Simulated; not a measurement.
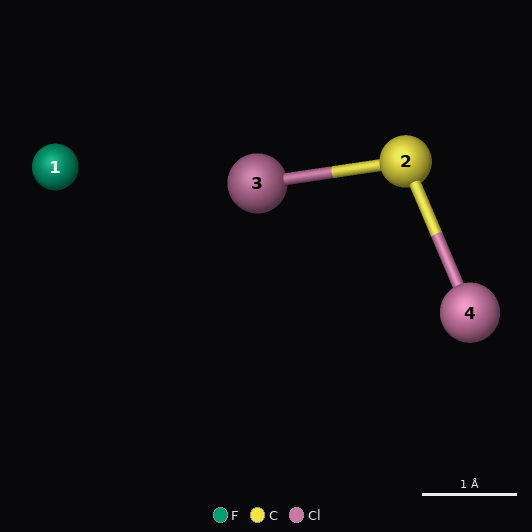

The atoms are numbered. State: charge −1, singlet. The geometry was computed by an optimisation with PBE-D4/def2-SVPD. No frequency run is at hand to confirm it as a minimum.

Estimate the angles Cl3–C2–Cl4.

| angle | degrees |
| --- | --- |
| Cl3–C2–Cl4 | 109.1 |

Time and hardware: the calculation behind this (4 atoms in its input) took 11 s of wall time on 2 threads of AMD EPYC 7B13. The host was shared, so the time is rough. The program was a development build.
